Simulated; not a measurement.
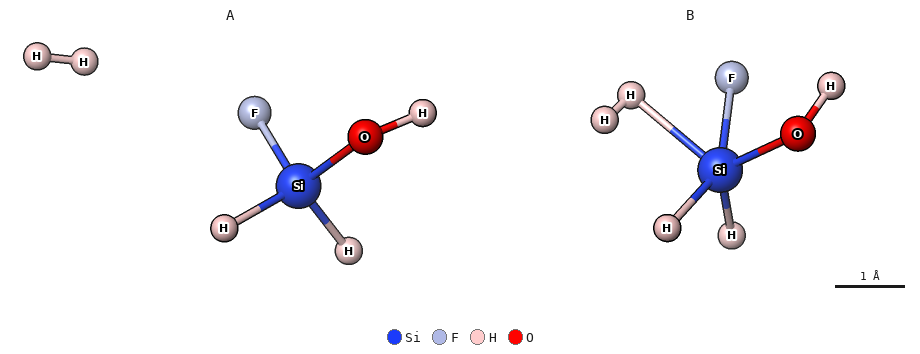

Two geometries of SiH₅OF (started from a transition state, displaced along its imaginary mode), drawn at one scale. One is the start of a relaxation, the other its converged end. Style: ball-and-stick. Shown at a tilt.

All numbers below come from RKS PBE0-D4/def2-TZVP. (force threshold 0.005 eV/Å; at most 200 steps)

> Which of the two is the end point?

Structure A is the relaxed one. After 40 accepted moves (44 points after the start) the energy has fallen by 204.9 kJ/mol. Largest force component: 5.4 eV/Å at the start, 0.0036 eV/Å at the end. The line search rejected the trial steps at points 10, 13, 16, 26 of the run, counted from 0. The forces were under the threshold at step 20 (counted from 0), but the run went on from there. The largest move after the best rigid fit is that of an H atom, 1.84 Å. By element the largest moves are H 1.84 Å, Si 0.61 Å, F 0.57 Å, O 0.41 Å. Some distances before and after: H–Si 1.852 → 4.291 Å, H–Si 1.777 → 3.675 Å, F–Si 1.714 → 1.598 Å, H–H 0.657 → 0.747 Å. Bonds break: H–Si (1.78 → 3.68 Å). Bond angles that change, for instance: F–Si–H 152.7° → 108.1°, F–Si–O 93.1° → 110.9°, H–Si–O 127.3° → 111.7°. The run took roughly 2.5 core-minutes on a shared host.
